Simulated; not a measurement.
CH4O2SW (SMILES [CH3][W](=[O])([OH])=[S])

```yaml
atoms:
  - { symbol: C, position_ang: [-0.1730, -0.5060, -1.3824] }
  - { symbol: O, position_ang: [1.9459, -0.8715, 0.6976] }
  - { symbol: O, position_ang: [-0.7220, -0.1006, 1.7791] }
  - { symbol: S, position_ang: [1.2126, 2.1509, 0.1456] }
  - { symbol: W, position_ang: [0.5937, 0.1289, 0.4641] }
  - { symbol: H, position_ang: [-1.0364, 0.1133, -1.6743] }
  - { symbol: H, position_ang: [0.5917, -0.4454, -2.1719] }
  - { symbol: H, position_ang: [-0.4893, -1.5586, -1.2788] }
  - { symbol: H, position_ang: [-1.2014, 0.5391, 2.3176] }
```

Geometry: PBE0-D4/def2-SVP; core potentials replace the inner electrons of W.

All numbers below come from an electronic-structure code, isolated molecule in a Gaussian basis; Kohn-Sham density functional theory, functional PBE0.

> Predict the electron density and electron localisation function between the atoms.

C–W (2.10 Å): ρ is about 0.96 e/Å³ halfway; the ELF peaks at about 0.90 in the valence shell of C, 0.7 Å from its nucleus, and is about 0.55 at the midpoint.
W–O (1.87 Å): ρ at the midpoint is about 1.1 e/Å³; the ELF peaks at about 0.85 in the valence shell of O, 0.5 Å from its nucleus, and drops to about 0.25 between the two atoms.
C–H (1.10 Å): the density is about 1.9 e/Å³ at the midpoint; the ELF climbs to about 1 towards the hydrogen, as it does in any bond to H: an ordinary covalent bond to hydrogen.

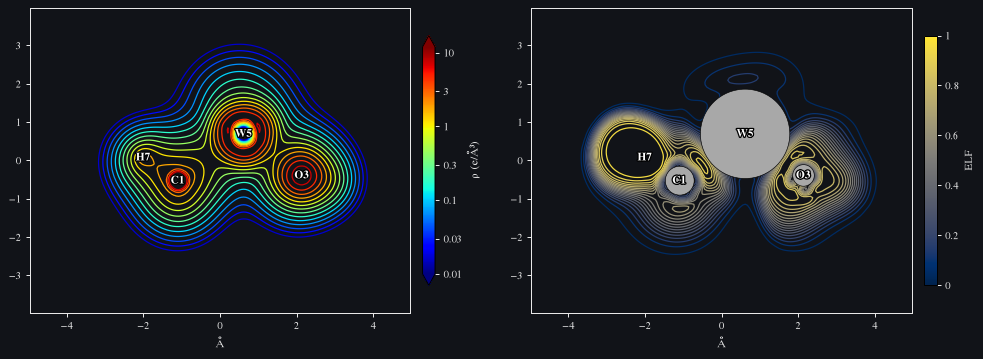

Computed electron density and electron localisation function on the plane of atoms W5, C1 and H7, in this order. Grey discs cover the atomic cores in the ELF map. 

The run behind this (9 atoms in its input) took 6.3 s of wall time on 2 threads of Intel Xeon 6975P-C (Granite Rapids). The command was `dft run input.yaml --threads 2 --pin off --max-ram 5220MiB --events-out events.jsonl --progress --plain --runs-dir runs`. The host was shared, so the time is rough. The program was a development build.
